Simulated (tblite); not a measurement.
Run report: CH4GeS, polarizability calculation

- system: CH4GeS, SMILES [CH2]1[S][GeH2]1
- method: GFN1-xTB, R-SCC (tblite 0.8.0)

The geometry comes from this level: GFN2-xTB.

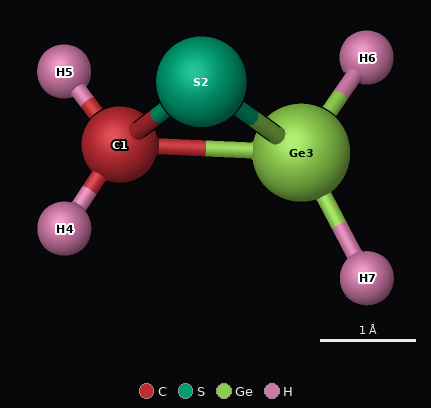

Figure 1. The structure as given in the input (ball-and-stick view, seen at a tilt; atoms are numbered from 1 in the order of the input). Sticks mark near contacts.

### The input (run.py)
```python
import json
import numpy as np
from tblite.interface import Calculator
from tblite.library import ffi
from tblite.interface import symbols_to_numbers

symbols = list(map(str, np.loadtxt("start.xyz", skiprows=2, usecols=0, dtype=str, ndmin=1)))
numbers = np.array(symbols_to_numbers(symbols))
positions = np.loadtxt("start.xyz", skiprows=2, usecols=(1, 2, 3), ndmin=2) / 0.529177210903

def dipole(field):
    xtb = Calculator("GFN1-xTB", numbers, positions, charge=0, uhf=0)
    xtb.set("verbosity", 0)
    xtb.set("accuracy", 0.01)
    xtb.add("electric-field", ffi.new("double[3]", list(field)))
    return xtb.singlepoint()

F = 0.0001  # field step, atomic units
res = dipole([0.0, 0.0, 0.0])
alpha = np.array([(dipole(F * v).get('dipole') - dipole(-F * v).get('dipole')) / (2 * F) for v in np.eye(3)])
print(f"E = {res.get('energy'):.8f} Eh")
print("polarizability tensor (bohr^3)")
for row in alpha:
    print("".join(f"{v:12.4f}" for v in row))
w = np.linalg.eigvalsh((alpha + alpha.T) / 2)
print("principal values", np.round(w, 3), " isotropic %.3f" % w.mean())
out = {k: np.asarray(res.get(k)).tolist() for k in ("energy", "gradient", "charges", "dipole", "orbital-energies", "orbital-occupations")}
out.update(symbols=symbols, positions=(positions * 0.529177210903).tolist(), alpha=alpha.tolist())
json.dump(out, open("results.json", "w"))
```

### File start.xyz
```
7

C     -0.758260    -0.174210    -0.582770
S     -0.422190    -1.446900     0.760470
Ge     0.770740     0.331910     0.467350
H     -0.645900    -0.600980    -1.570960
H     -1.720060     0.302930    -0.444850
H      0.633200     1.428800     1.475920
H      2.142470     0.158450    -0.105160
```

Machine: 1 thread of Intel Xeon (Granite Rapids), 192 GiB of memory available, shared host.

Launch command:
```bash
python run.py
```

### What the program printed
```
E = -9.62107502 Eh
polarizability tensor (bohr^3)
     61.3735      8.9669      4.9134
      8.9688     59.4070     -0.1297
      4.9145     -0.1288     53.4113
principal values [48.632 55.359 70.201]  isotropic 58.064
```

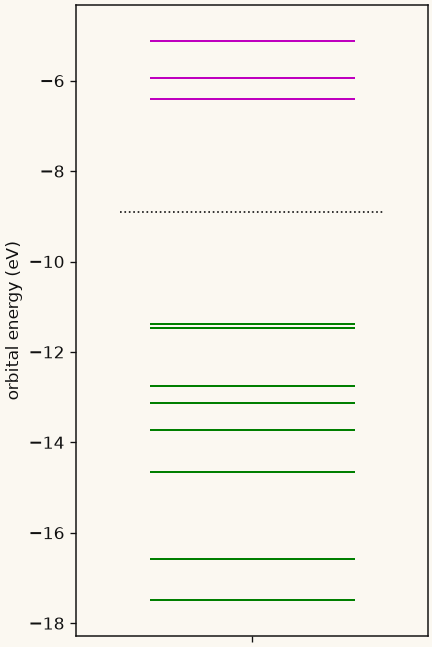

Figure 2. Orbital energies near the frontier; the dotted line parts filled from empty levels, and levels within 0.02 eV of each other stand side by side. Highest filled −11.39 eV, lowest empty −6.40 eV, 4.99 eV apart.

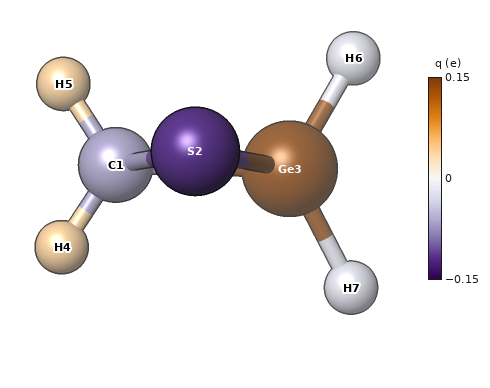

Figure 3. Mulliken charges, as the colour of each atom (ball-and-stick view, seen at a tilt; atoms are numbered from 1 in the order of the input). By element: C −0.07, S −0.11, Ge +0.15 and H −0.03 to +0.04 e.

### Results in brief

| quantity | value |
| --- | --- |
| outcome | converged |
| total energy | −9.621075 hartree |
| basis functions | 30 |
| largest force | 0.438 eV/Å |
| HOMO | −11.39 eV |
| LUMO | −6.40 eV |
| dipole moment | 1.75 D |
| peak memory | 0.067 GiB |

### Remarks

Settings noted for this run: displacement.

Run time: the tblite run behind this (7 atoms in its input) took 0.12 s of wall time on one thread of Intel Xeon 6975P-C (Granite Rapids). The machine was shared, so the time is rough.
